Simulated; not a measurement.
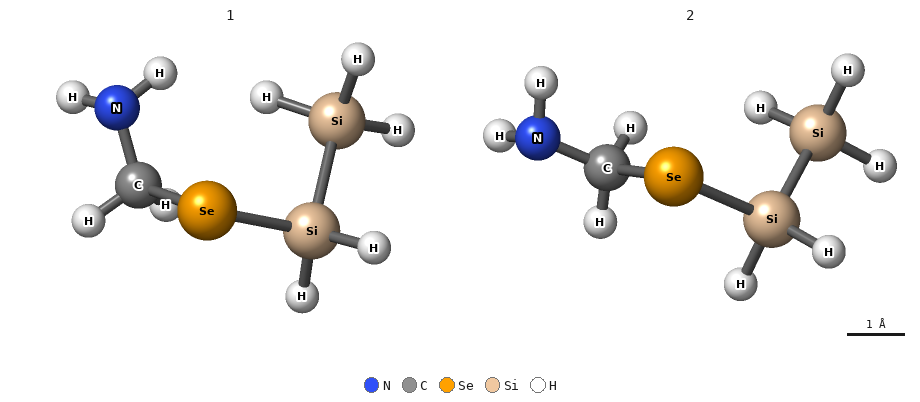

Two geometries of CH$_{9}$NSeSi$_{2}$, drawn at one scale. One is the start of a relaxation, the other its converged end. A ball-and-stick model, seen at a tilt.

Method: RKS PBE0-D4/def2-SVP. (no spin polarisation; force threshold 0.015 eV/Å; at most 40 steps)

Q: Which one is relaxed?

A: Structure 1 is the relaxed one. The run was meant to prepare an end point of a later path (torsion) calculation, from a guessed geometry; whether the relaxed structure still is that end point isn't judged here. After 30 accepted moves (32 points after the start) the energy has fallen by 60.1 kJ/mol. Largest force component: 2.9 eV/Å at the start, 0.0072 eV/Å at the end. The line search rejected the trial steps at points 10, 17 of the run, counted from 0. An H atom moves most after the best rigid fit: 1.67 Å. Largest moves by element: H 1.67 Å, N 0.94 Å, Se 0.62 Å, Si 0.46 Å, C 0.36 Å. Some distances before and after: Si–Si 2.175 → 2.345 Å, H–N 1.092 → 1.018 Å, H–Si 1.432 → 1.497 Å, C–Se 1.932 → 1.984 Å. Among the angles between lasting bonds that change: N–C–H 107.6° → 117.0°, Se–Si–H 105.7° → 112.2°, Si–Si–H 107.2° → 113.3°. Among other motions, groups turn about C–Se by about 70°. The run took 66 s on 2 threads of AMD EPYC 9R45 96-Core Processor (Zen 5), with other jobs on the host, peak memory 0.42 GiB.
